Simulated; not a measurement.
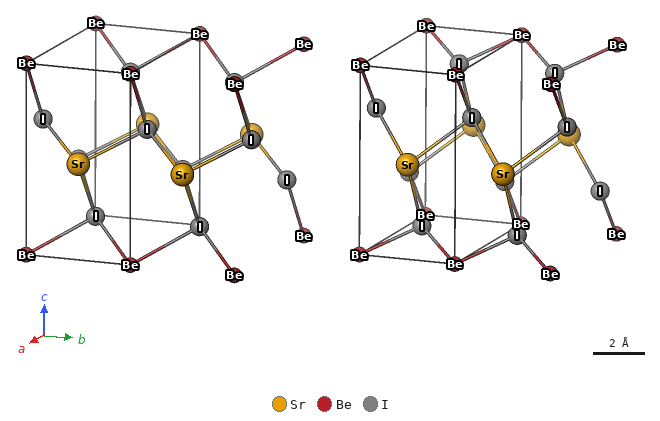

Two geometries of crystalline SrBeI4 (built on the CaPbI4-10 type type), drawn at one scale. One is the start of a relaxation, the other its converged end. The picture is a ball-and-stick view of the cell of the calculation, repeated 1 × 2 × 1 with one cell outlined, seen slightly off an axis.

Theory: DFT, PBEsol, plane waves, PAW. (plane-wave cutoff 420 eV; k-point mesh 4 × 6 × 4; occupations fermi dirac; smearing width 0.03 eV; no spin polarisation; cell and atoms relaxed; force threshold 0.01 eV/Å; at most 120 steps)

Question: Which one is relaxed?

Answer: The right one is the relaxed one. The energy falls by 1.738 eV per cell of the calculation in 7 accepted moves (8 points after the start). Largest force component: 1.3 eV/Å at the start, 0.0053 eV/Å at the end. The pressure goes from −1.91 to 0.00 GPa. At 1 point the geometry stayed and the basis and grid were re-selected for the new cell (energy shift of 3.1 meV per cell of the calculation at most each time). The largest moves relative to the cell, 0.50 Å, are those of I atoms. Sr and Be stay in place. The volume changes by −13.8 %, with a 7.203 → 6.866 Å (−4.7 %), b 4.502 → 4.126 Å (−8.4 %), c 7.862 → 7.755 Å (−1.4 %), β 90.2° → 91.3°. Among the contacts that change: Be–I 3.202 → 2.708 Å, Be–I 3.197 → 2.771 Å, I–Sr 3.114 → 3.217 Å. Among the angles between lasting bonds that change: I–Sr–I 89.8° → 76.4°, I–Sr–I 90.2° → 103.6°, I–Sr–I 92.5° → 80.2°. The space group stays P2/m (No. 10).

Limits of the set-up: without a dispersion correction the spacing of layers or molecules that only dispersion holds together is unreliable.

The PBEsol relaxation behind this (6 atoms in its input) took 1.7 min of wall time on 2 threads of Arm Neoverse V2, with a peak memory of 0.72 GiB. Command: `dft run input.yaml --threads 2 --pin off --max-ram 2211MiB --backend cpu --events-out ev --progress --plain --runs-dir out`. The host was shared with other jobs. The program was a development build.
